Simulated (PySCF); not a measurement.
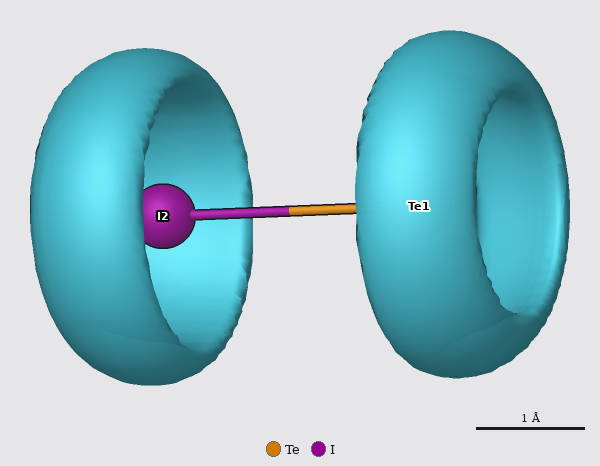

The picture shows: TeI (charge +1, triplet). Isosurface of the ELF at 0.8 (cyan), seen from one side. Only the valence region is drawn (cores and ρ < 0.01 e/Å³ removed).

Core potentials replace the inner electrons of Te and I.

All numbers below come from PBE0/def2-SVP, non-relativistic Hamiltonian with scalar-relativistic core potentials where named, at a bond length of 2.588 Å (PySCF 2.14.0).

Q: Where are the electrons localised?

A: The ELF exceeds this value in one ring or bowl of non-bonding electrons around I and one ring or bowl of non-bonding electrons around Te.

Values along some short contacts:
Te–I (2.59 Å): the ELF peaks at about 0.65 between the atoms.
